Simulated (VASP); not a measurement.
Geometry relaxation, with input and output: CO (part 1 of 6)

The run: geometry relaxation of CO (disordered cell, 16 atoms in the cell). Method and program: Kohn-Sham DFT of a periodic cell, PBE with D3(BJ), VASP PAW PBE potentials, recommended, no spin polarisation (VASP 6.6.1).

It belongs to a series of runs on one base structure; here: start relaxed.

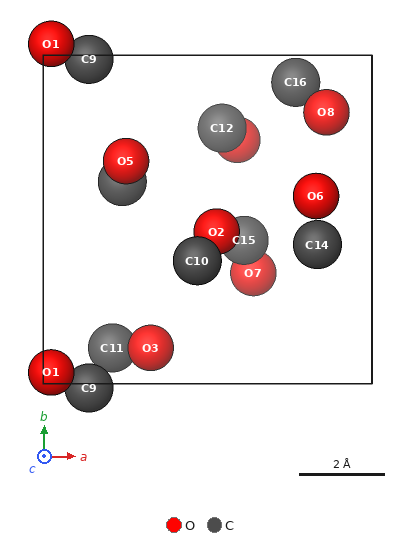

The starting structure (spheres-only view of the cell of the calculation, along the c axis; atoms are numbered from 1 in the order of the input).

## INCAR
```
ALGO = Fast
EDIFF = 1E-6
EDIFFG = -0.3
ENCUT = 520
GGA = PE
IBRION = 2
ISIF = 2
ISMEAR = -1
IVDW = 12
LASPH = T
LCHARG = F
LREAL = Auto
LWAVE = F
NELM = 60
NSW = 35
PREC = Accurate
SIGMA = 0.05
```

## KPOINTS
```
k-points
0
Gamma
  1 1 1
```

## POSCAR
```
CO
1.0
    7.7417530000      0.0000000000      0.0000000000
    0.0000000000      7.7417530000      0.0000000000
    0.0000000000      0.0000000000      7.7417530000
O C
8 8
Direct
    0.0240053000      0.0344437000      0.8510095000
    0.5274105000      0.4631452000      0.7602834000
    0.3266524000      0.1093896000      0.4535148000
    0.5902177000      0.7424187000      0.0771469000
    0.2516727000      0.6775597000      0.6890250000
    0.8298453000      0.5714355000      0.8454935000
    0.6389163000      0.3370387000      0.1552192000
    0.8615186000      0.8260798000      0.4946126000
    0.1388292000     -0.0127798000      0.7693755000
    0.4684853000      0.3743888000      0.8638634000
    0.2103226000      0.1092272000      0.3610699000
    0.5441504000      0.7778972000      0.2138868000
    0.2402007000      0.6153433000      0.5545771000
    0.8340352000      0.4237276000      0.8298874000
    0.6108588000      0.4365466000      0.2619416000
    0.7679787000      0.9172496000      0.4237813000
```

Hardware: 1 thread of Intel Xeon (Granite Rapids), 192 GiB of memory available, shared host.

Launch command:
```bash
cat potpaw_PBE.64/O/POTCAR potpaw_PBE.64/C/POTCAR > POTCAR
mpirun -np 1 vasp_gam > vasp.out
```

## OSZICAR
```
N       E                     dE             d eps       ncg     rms          rms(c)
DAV:   1     0.804986408467E+03    0.80499E+03   -0.39391E+04    98   0.141E+03
DAV:   2    -0.195878671944E+02   -0.82457E+03   -0.80657E+03   131   0.333E+02
DAV:   3    -0.120134736247E+03   -0.10055E+03   -0.10009E+03   108   0.131E+02
DAV:   4    -0.123547272405E+03   -0.34125E+01   -0.34029E+01   131   0.247E+01
DAV:   5    -0.123614329811E+03   -0.67057E-01   -0.66781E-01   124   0.355E+00    0.195E+01
RMM:   6    -0.118266294652E+03    0.53480E+01   -0.17163E+01    98   0.176E+01    0.965E+00
RMM:   7    -0.117535612286E+03    0.73068E+00   -0.27007E+00   104   0.619E+00    0.507E+00
RMM:   8    -0.117395838495E+03    0.13977E+00   -0.12970E+00    98   0.435E+00    0.118E+00
RMM:   9    -0.117384695007E+03    0.11143E-01   -0.18792E-01   103   0.182E+00    0.648E-01
RMM:  10    -0.117387206827E+03   -0.25118E-02   -0.11155E-01   107   0.117E+00    0.421E-01
RMM:  11    -0.117383282111E+03    0.39247E-02   -0.18799E-02   106   0.516E-01    0.164E-01
RMM:  12    -0.117383452193E+03   -0.17008E-03   -0.82132E-03   113   0.319E-01    0.876E-02
RMM:  13    -0.117383372285E+03    0.79908E-04   -0.11042E-03   105   0.142E-01    0.387E-02
RMM:  14    -0.117383346234E+03    0.26051E-04   -0.31275E-04   112   0.678E-02    0.312E-02
RMM:  15    -0.117383333788E+03    0.12447E-04   -0.22042E-04   104   0.555E-02    0.228E-02
RMM:  16    -0.117383321347E+03    0.12440E-04   -0.45847E-05   108   0.260E-02    0.138E-02
RMM:  17    -0.117383315481E+03    0.58661E-05   -0.14933E-05    96   0.154E-02    0.465E-03
RMM:  18    -0.117383315067E+03    0.41450E-06   -0.87639E-06    87   0.106E-02
   1 F= -.11813680E+03 E0= -.11813680E+03  d E =-.118137E+03
       N       E                     dE             d eps       ncg     rms          rms(c)
DAV:   1    -0.114905174095E+03    0.24781E+01   -0.14828E+02    98   0.676E+01    0.505E+00
RMM:   2    -0.114994031168E+03   -0.88857E-01   -0.43067E+00    98   0.106E+01    0.266E+00
RMM:   3    -0.114871672217E+03    0.12236E+00   -0.76461E-01    98   0.425E+00    0.865E-01
RMM:   4    -0.114882872620E+03   -0.11200E-01   -0.16154E-01   100   0.182E+00    0.450E-01
RMM:   5    -0.114882108588E+03    0.76403E-03   -0.18388E-02    98   0.666E-01    0.119E-01
RMM:   6    -0.114882306027E+03   -0.19744E-03   -0.68944E-03   108   0.317E-01    0.595E-02
RMM:   7    -0.114882346008E+03   -0.39981E-04   -0.10226E-03   119   0.126E-01    0.445E-02
RMM:   8    -0.114882302100E+03    0.43908E-04   -0.28692E-04   100   0.691E-02    0.216E-02
RMM:   9    -0.114882293472E+03    0.86284E-05   -0.62881E-05   100   0.368E-02    0.917E-03
RMM:  10    -0.114882289444E+03    0.40274E-05   -0.18701E-05   108   0.170E-02    0.648E-03
RMM:  11    -0.114882287810E+03    0.16340E-05   -0.75126E-06    87   0.994E-03    0.346E-03
RMM:  12    -0.114882287233E+03    0.57767E-06   -0.26990E-06    65   0.628E-03
   2 F= -.11563382E+03 E0= -.11563382E+03  d E =0.250298E+01
       N       E                     dE             d eps       ncg     rms          rms(c)
DAV:   1    -0.117455696737E+03   -0.25734E+01   -0.11557E+02    98   0.594E+01    0.408E+00
RMM:   2    -0.117475464407E+03   -0.19768E-01   -0.35294E+00    98   0.941E+00    0.236E+00
RMM:   3    -0.117411785656E+03    0.63679E-01   -0.59161E-01    98   0.385E+00    0.112E+00
RMM:   4    -0.117419740141E+03   -0.79545E-02   -0.13950E-01   100   0.175E+00    0.540E-01
RMM:   5    -0.117420278665E+03   -0.53852E-03   -0.16328E-02    98   0.673E-01    0.919E-02
RMM:   6    -0.117420716626E+03   -0.43796E-03   -0.67759E-03   109   0.341E-01    0.493E-02
RMM:   7    -0.117420750439E+03   -0.33813E-04   -0.10111E-03   120   0.132E-01    0.297E-02
RMM:   8    -0.117420740644E+03    0.97950E-05   -0.16595E-04   104   0.595E-02    0.139E-02
RMM:   9    -0.117420737021E+03    0.36234E-05   -0.49976E-05   103   0.316E-02    0.836E-03
RMM:  10    -0.117420735496E+03    0.15245E-05   -0.14368E-05   102   0.160E-02    0.449E-03
RMM:  11    -0.117420735058E+03    0.43793E-06   -0.50147E-06    75   0.917E-03
   3 F= -.11817399E+03 E0= -.11817399E+03  d E =-.371925E-01
       N       E                     dE             d eps       ncg     rms          rms(c)
DAV:   1    -0.117508440132E+03   -0.87705E-01   -0.22690E+01    98   0.238E+01    0.939E-01
RMM:   2    -0.117543154392E+03   -0.34714E-01   -0.37018E-01    98   0.307E+00    0.568E-01
RMM:   3    -0.117546789826E+03   -0.36354E-02   -0.50954E-02   111   0.103E+00    0.368E-01
RMM:   4    -0.117546521401E+03    0.26842E-03   -0.87196E-03    98   0.459E-01    0.102E-01
RMM:   5    -0.117546401971E+03    0.11943E-03   -0.18366E-03   116   0.168E-01    0.497E-02
RMM:   6    -0.117546422067E+03   -0.20096E-04   -0.79770E-04   117   0.994E-02    0.309E-02
RMM:   7    -0.117546410595E+03    0.11472E-04   -0.87712E-05   103   0.411E-02    0.164E-02
RMM:   8    -0.117546416087E+03   -0.54924E-05   -0.77473E-05   106   0.316E-02    0.126E-02
RMM:   9    -0.117546412512E+03    0.35748E-05   -0.11574E-05    86   0.133E-02    0.503E-03
RMM:  10    -0.117546413347E+03   -0.83433E-06   -0.16334E-05    92   0.126E-02    0.538E-03
RMM:  11    -0.117546412731E+03    0.61523E-06   -0.19267E-06    63   0.533E-03
   4 F= -.11829851E+03 E0= -.11829851E+03  d E =-.124521E+00
       N       E                     dE             d eps       ncg     rms          rms(c)
DAV:   1    -0.117388182577E+03    0.15823E+00   -0.20276E+02    98   0.714E+01    0.351E+00
RMM:   2    -0.117773712303E+03   -0.38553E+00   -0.41470E+00    98   0.102E+01    0.174E+00
RMM:   3    -0.117817881472E+03   -0.44169E-01   -0.55735E-01   109   0.355E+00    0.137E+00
RMM:   4    -0.117811884838E+03    0.59966E-02   -0.99687E-02    98   0.157E+00    0.329E-01
RMM:   5    -0.117811894215E+03   -0.93780E-05   -0.19366E-02   113   0.597E-01    0.180E-01
RMM:   6    -0.117811960268E+03   -0.66052E-04   -0.75502E-03   111   0.336E-01    0.106E-01
RMM:   7    -0.117811957551E+03    0.27170E-05   -0.10242E-03   103   0.146E-01    0.492E-02
RMM:   8    -0.117811995577E+03   -0.38026E-04   -0.57299E-04   113   0.884E-02    0.331E-02
RMM:   9    -0.117811979685E+03    0.15892E-04   -0.14987E-04   116   0.429E-02    0.118E-02
RMM:  10    -0.117811984155E+03   -0.44700E-05   -0.78453E-05   111   0.279E-02    0.127E-02
RMM:  11    -0.117811981560E+03    0.25944E-05   -0.74452E-06    77   0.109E-02    0.778E-03
RMM:  12    -0.117811980716E+03    0.84377E-06   -0.79684E-06    71   0.831E-03
   5 F= -.11856040E+03 E0= -.11856040E+03  d E =-.386405E+00
       N       E                     dE             d eps       ncg     rms          rms(c)
DAV:   1    -0.115275875822E+03    0.25361E+01   -0.78917E+02    98   0.142E+02    0.110E+01
RMM:   2    -0.117721401940E+03   -0.24455E+01   -0.26715E+01    98   0.244E+01    0.402E+00
RMM:   3    -0.117989649136E+03   -0.26825E+00   -0.32956E+00   106   0.871E+00    0.374E+00
RMM:   4    -0.117944722141E+03    0.44927E-01   -0.52180E-01    98   0.371E+00    0.145E+00
RMM:   5    -0.117954578372E+03   -0.98562E-02   -0.14093E-01   109   0.174E+00    0.435E-01
RMM:   6    -0.117956169210E+03   -0.15908E-02   -0.45652E-02   116   0.845E-01    0.284E-01
RMM:   7    -0.117956397961E+03   -0.22875E-03   -0.58593E-03   104   0.355E-01    0.124E-01
RMM:   8    -0.117956361822E+03    0.36140E-04   -0.24340E-03   104   0.200E-01    0.429E-02
RMM:   9    -0.117956395641E+03   -0.33820E-04   -0.66228E-04   122   0.936E-02    0.313E-02
RMM:  10    -0.117956384223E+03    0.11418E-04   -0.98388E-05   110   0.419E-02    0.153E-02
RMM:  11    -0.117956384674E+03   -0.45167E-06   -0.49762E-05   102   0.266E-02    0.879E-03
RMM:  12    -0.117956383002E+03    0.16726E-05   -0.10254E-05    85   0.128E-02    0.357E-03
RMM:  13    -0.117956383042E+03   -0.39972E-07   -0.54052E-06    67   0.757E-03
   6 F= -.11869761E+03 E0= -.11869761E+03  d E =-.523622E+00
       N       E                     dE             d eps       ncg     rms          rms(c)
DAV:   1    -0.117979032340E+03   -0.22649E-01   -0.17195E+00   116   0.675E+00    0.267E-01
RMM:   2    -0.117982084571E+03   -0.30522E-02   -0.33649E-02   102   0.889E-01    0.173E-01
RMM:   3    -0.117982247015E+03   -0.16244E-03   -0.41796E-03   109   0.296E-01    0.111E-01
RMM:   4    -0.117982188883E+03    0.58132E-04   -0.79426E-04    98   0.135E-01    0.221E-02
RMM:   5    -0.117982198587E+03   -0.97031E-05   -0.18997E-04   119   0.516E-02    0.123E-02
RMM:   6    -0.117982198620E+03   -0.33665E-07   -0.24573E-05   113   0.203E-02    0.738E-03
RMM:   7    -0.117982198360E+03    0.25987E-06   -0.60514E-06    81   0.990E-03
   7 F= -.11872307E+03 E0= -.11872307E+03  d E =-.254526E-01
       N       E                     dE             d eps       ncg     rms          rms(c)
DAV:   1    -0.118008625125E+03   -0.26427E-01   -0.15521E+01    98   0.203E+01    0.817E-01
RMM:   2    -0.118031886096E+03   -0.23261E-01   -0.26090E-01    99   0.263E+00    0.504E-01
RMM:   3    -0.118033524965E+03   -0.16389E-02   -0.36531E-02   109   0.887E-01    0.296E-01
RMM:   4    -0.118033249791E+03    0.27517E-03   -0.57212E-03   100   0.374E-01    0.669E-02
RMM:   5    -0.118033339942E+03   -0.90151E-04   -0.14445E-03   124   0.143E-01    0.379E-02
RMM:   6    -0.118033337287E+03    0.26547E-05   -0.13729E-04   109   0.513E-02    0.196E-02
RMM:   7    -0.118033337655E+03   -0.36792E-06   -0.35933E-05   105   0.256E-02    0.528E-03
RMM:   8    -0.118033337890E+03   -0.23508E-06   -0.67686E-06    86   0.112E-02
   8 F= -.11877315E+03 E0= -.11877315E+03  d E =-.755342E-01
       N       E                     dE             d eps       ncg     rms          rms(c)
DAV:   1    -0.117918271792E+03    0.11507E+00   -0.61957E+01    98   0.406E+01    0.171E+00
RMM:   2    -0.118015465882E+03   -0.97194E-01   -0.10716E+00    99   0.532E+00    0.102E+00
RMM:   3    -0.118022456697E+03   -0.69908E-02   -0.15046E-01   109   0.180E+00    0.635E-01
RMM:   4    -0.118020776123E+03    0.16806E-02   -0.25179E-02    99   0.781E-01    0.142E-01
RMM:   5    -0.118021073239E+03   -0.29712E-03   -0.57460E-03   120   0.292E-01    0.817E-02
RMM:   6    -0.118021100431E+03   -0.27192E-04   -0.75854E-04   112   0.113E-01    0.450E-02
RMM:   7    -0.118021103548E+03   -0.31172E-05   -0.14827E-04   111   0.518E-02    0.138E-02
RMM:   8    -0.118021103941E+03   -0.39235E-06   -0.27646E-05   114   0.216E-02    0.718E-03
RMM:   9    -0.118021103774E+03    0.16648E-06   -0.11416E-05    99   0.133E-02    0.374E-03
RMM:  10    -0.118021103378E+03    0.39624E-06   -0.17322E-06    59   0.609E-03
   9 F= -.11875896E+03 E0= -.11875896E+03  d E =-.613413E-01
       N       E                     dE             d eps       ncg     rms          rms(c)
DAV:   1    -0.118011069257E+03    0.10035E-01   -0.21537E+01    98   0.238E+01    0.971E-01
RMM:   2    -0.118044128211E+03   -0.33059E-01   -0.38281E-01    99   0.318E+00    0.603E-01
RMM:   3    -0.118046583500E+03   -0.24553E-02   -0.51498E-02   106   0.107E+00    0.375E-01
RMM:   4    -0.118046246494E+03    0.33701E-03   -0.91148E-03   100   0.478E-01    0.895E-02
RMM:   5    -0.118046397793E+03   -0.15130E-03   -0.24607E-03   125   0.186E-01    0.488E-02
RMM:   6    -0.118046398352E+03   -0.55841E-06   -0.21128E-04   107   0.648E-02    0.244E-02
RMM:   7    -0.118046402319E+03   -0.39672E-05   -0.63897E-05   103   0.344E-02    0.711E-03
RMM:   8    -0.118046402582E+03   -0.26324E-06   -0.12374E-05    99   0.146E-02    0.408E-03
RMM:   9    -0.118046402652E+03   -0.69931E-07   -0.48398E-06    75   0.881E-03
  10 F= -.11878538E+03 E0= -.11878538E+03  d E =-.877682E-01
       N       E                     dE             d eps       ncg     rms          rms(c)
DAV:   1    -0.118048610806E+03   -0.22082E-02   -0.63259E-02   116   0.132E+00    0.553E-02
RMM:   2    -0.118048713278E+03   -0.10247E-03   -0.11850E-03    99   0.179E-01    0.344E-02
RMM:   3    -0.118048722723E+03   -0.94456E-05   -0.19051E-04   110   0.612E-02    0.220E-02
RMM:   4    -0.118048720589E+03    0.21340E-05   -0.32244E-05    98   0.276E-02    0.565E-03
RMM:   5    -0.118048720794E+03   -0.20445E-06   -0.83870E-06    88   0.107E-02
  11 F= -.11878764E+03 E0= -.11878764E+03  d E =-.225765E-02
       N       E                     dE             d eps       ncg     rms          rms(c)
DAV:   1    -0.118053649425E+03   -0.49288E-02   -0.56940E-01    98   0.396E+00    0.166E-01
RMM:   2    -0.118054523507E+03   -0.87408E-03   -0.10099E-02    98   0.531E-01    0.103E-01
RMM:   3    -0.118054590152E+03   -0.66645E-04   -0.15378E-03   107   0.182E-01    0.626E-02
RMM:   4    -0.118054577344E+03    0.12808E-04   -0.26122E-04    98   0.812E-02    0.156E-02
RMM:   5    -0.118054579923E+03   -0.25788E-05   -0.70658E-05   123   0.309E-02    0.815E-03
RMM:   6    -0.118054579709E+03    0.21424E-06   -0.77999E-06    90   0.119E-02
  12 F= -.11879332E+03 E0= -.11879332E+03  d E =-.793601E-02
       N       E                     dE             d eps       ncg     rms          rms(c)
DAV:   1    -0.118057605176E+03   -0.30253E-02   -0.22773E+00    98   0.796E+00    0.333E-01
RMM:   2    -0.118061096684E+03   -0.34915E-02   -0.40437E-02    98   0.107E+00    0.206E-01
RMM:   3    -0.118061358828E+03   -0.26214E-03   -0.61776E-03   108   0.365E-01    0.126E-01
RMM:   4    -0.118061300423E+03    0.58405E-04   -0.10664E-03    98   0.163E-01    0.323E-02
RMM:   5    -0.118061308790E+03   -0.83672E-05   -0.27108E-04   121   0.616E-02    0.161E-02
RMM:   6    -0.118061308714E+03    0.75654E-07   -0.38764E-05   110   0.252E-02    0.900E-03
RMM:   7    -0.118061308056E+03    0.65855E-06   -0.72723E-06    86   0.112E-02
  13 F= -.11879969E+03 E0= -.11879969E+03  d E =-.143074E-01
       N       E                     dE             d eps       ncg     rms          rms(c)
DAV:   1    -0.118061388291E+03   -0.79577E-04   -0.49898E-01    98   0.372E+00    0.155E-01
RMM:   2    -0.118062148618E+03   -0.76033E-03   -0.88772E-03    98   0.501E-01    0.963E-02
RMM:   3    -0.118062207494E+03   -0.58876E-04   -0.13600E-03   108   0.171E-01    0.589E-02
RMM:   4    -0.118062195051E+03    0.12443E-04   -0.23489E-04    98   0.766E-02    0.154E-02
RMM:   5    -0.118062196734E+03   -0.16830E-05   -0.59917E-05   121   0.291E-02    0.756E-03
RMM:   6    -0.118062196611E+03    0.12291E-06   -0.83553E-06    94   0.118E-02
  14 F= -.11880041E+03 E0= -.11880041E+03  d E =-.150308E-01
       N       E                     dE             d eps       ncg     rms          rms(c)
DAV:   1    -0.118063683454E+03   -0.14867E-02   -0.28117E-02   116   0.879E-01    0.347E-02
RMM:   2    -0.118063725927E+03   -0.42473E-04   -0.47199E-04   100   0.115E-01    0.216E-02
RMM:   3    -0.118063730009E+03   -0.40826E-05   -0.65824E-05   110   0.383E-02    0.133E-02
RMM:   4    -0.118063729668E+03    0.34165E-06   -0.10839E-05    96   0.165E-02    0.319E-03
RMM:   5    -0.118063729586E+03    0.81788E-07   -0.23836E-06    63   0.627E-03
  15 F= -.11880191E+03 E0= -.11880191E+03  d E =-.149867E-02
       N       E                     dE             d eps       ncg     rms          rms(c)
DAV:   1    -0.118067846297E+03   -0.41166E-02   -0.25308E-01    98   0.264E+00    0.104E-01
RMM:   2    -0.118068232440E+03   -0.38614E-03   -0.42687E-03   100   0.345E-01    0.642E-02
RMM:   3    -0.118068269281E+03   -0.36841E-04   -0.58912E-04   110   0.115E-01    0.403E-02
RMM:   4    -0.118068266647E+03    0.26335E-05   -0.10089E-04    98   0.504E-02    0.103E-02
RMM:   5    -0.118068266003E+03    0.64446E-06   -0.26991E-05   114   0.189E-02    0.407E-03
RMM:   6    -0.118068266086E+03   -0.83024E-07   -0.25764E-06    61   0.715E-03
  16 F= -.11880635E+03 E0= -.11880635E+03  d E =-.593276E-02
       N       E                     dE             d eps       ncg     rms          rms(c)
DAV:   1    -0.118075370596E+03   -0.71046E-02   -0.10124E+00    98   0.528E+00    0.208E-01
RMM:   2    -0.118076911289E+03   -0.15407E-02   -0.17035E-02   100   0.689E-01    0.128E-01
RMM:   3    -0.118077056675E+03   -0.14539E-03   -0.23506E-03   110   0.229E-01    0.803E-02
RMM:   4    -0.118077044832E+03    0.11844E-04   -0.39873E-04    98   0.100E-01    0.204E-02
RMM:   5    -0.118077042486E+03    0.23453E-05   -0.10724E-04   119   0.376E-02    0.818E-03
RMM:   6    -0.118077042997E+03   -0.51078E-06   -0.11780E-05   101   0.142E-02    0.426E-03
RMM:   7    -0.118077042983E+03    0.14166E-07   -0.19121E-06    59   0.624E-03
  17 F= -.11881492E+03 E0= -.11881492E+03  d E =-.145070E-01
       N       E                     dE             d eps       ncg     rms          rms(c)
DAV:   1    -0.118086878822E+03   -0.98358E-02   -0.40479E+00    98   0.106E+01    0.416E-01
RMM:   2    -0.118093030013E+03   -0.61512E-02   -0.67963E-02   100   0.138E+00    0.255E-01
RMM:   3    -0.118093598187E+03   -0.56817E-03   -0.92656E-03   108   0.459E-01    0.159E-01
RMM:   4    -0.118093553575E+03    0.44612E-04   -0.15928E-03    98   0.203E-01    0.393E-02
RMM:   5    -0.118093552389E+03    0.11858E-05   -0.45883E-04   122   0.774E-02    0.170E-02
RMM:   6    -0.118093554353E+03   -0.19638E-05   -0.44067E-05   115   0.280E-02    0.870E-03
RMM:   7    -0.118093554620E+03   -0.26671E-06   -0.87304E-06    94   0.120E-02
  18 F= -.11883103E+03 E0= -.11883103E+03  d E =-.306221E-01
       N       E                     dE             d eps       ncg     rms          rms(c)
DAV:   1    -0.118095140061E+03   -0.15857E-02   -0.16187E+01    98   0.211E+01    0.837E-01
RMM:   2    -0.118119773617E+03   -0.24634E-01   -0.27307E-01   100   0.276E+00    0.509E-01
RMM:   3    -0.118122175958E+03   -0.24023E-02   -0.37592E-02   107   0.922E-01    0.321E-01
RMM:   4    -0.118121969792E+03    0.20617E-03   -0.61701E-03    98   0.403E-01    0.742E-02
RMM:   5    -0.118121994214E+03   -0.24422E-04   -0.18837E-03   122   0.157E-01    0.360E-02
RMM:   6    -0.118122002855E+03   -0.86409E-05   -0.17932E-04   112   0.571E-02    0.191E-02
RMM:   7    -0.118122003442E+03   -0.58687E-06   -0.32352E-05   108   0.248E-02    0.589E-03
RMM:   8    -0.118122003895E+03   -0.45384E-06   -0.80305E-06    88   0.121E-02
  19 F= -.11885873E+03 E0= -.11885873E+03  d E =-.583141E-01
       N       E                     dE             d eps       ncg     rms          rms(c)
DAV:   1    -0.118045568319E+03    0.76435E-01   -0.64651E+01    98   0.423E+01    0.173E+00
RMM:   2    -0.118145353040E+03   -0.99785E-01   -0.11197E+00    99   0.557E+00    0.101E+00
RMM:   3    -0.118158316589E+03   -0.12964E-01   -0.17513E-01   108   0.193E+00    0.680E-01
```

Cost: the PBE+D3(BJ) relaxation behind this (16 atoms in its input) needed 7.6 min (wall time) on one MPI rank of Intel Xeon 6975P-C (Granite Rapids). The machine was shared, so the time is rough.
